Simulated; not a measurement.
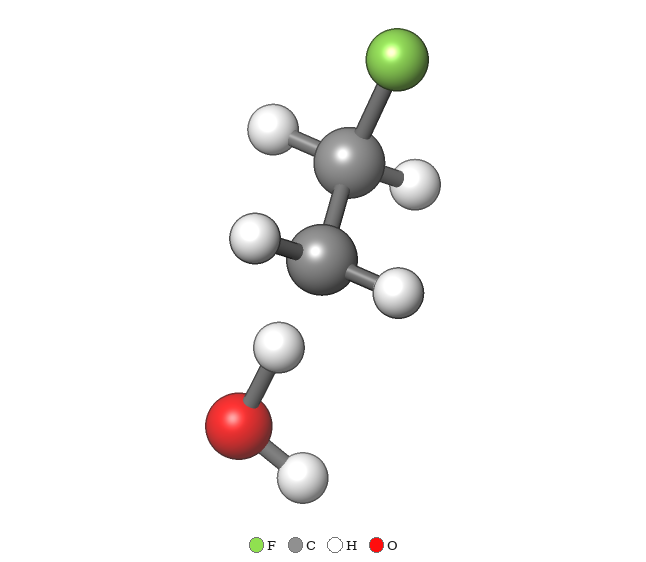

Charge −1, singlet. The computed structure is the end point of a PBE0-D4/def2-TZVPD saddle-point search. Properties computed with RHF-CCSD(T), frozen core/def2-TZVPPD.

**Give the T1 diagnostic at this level.**

0.015.

Timing: the CCSD(T)/def2-TZVPPD run behind this (10 atoms in its input) took 4.5 min of wall time on 4 threads of Arm Neoverse N1. The host was shared with other jobs. The program was a development build.
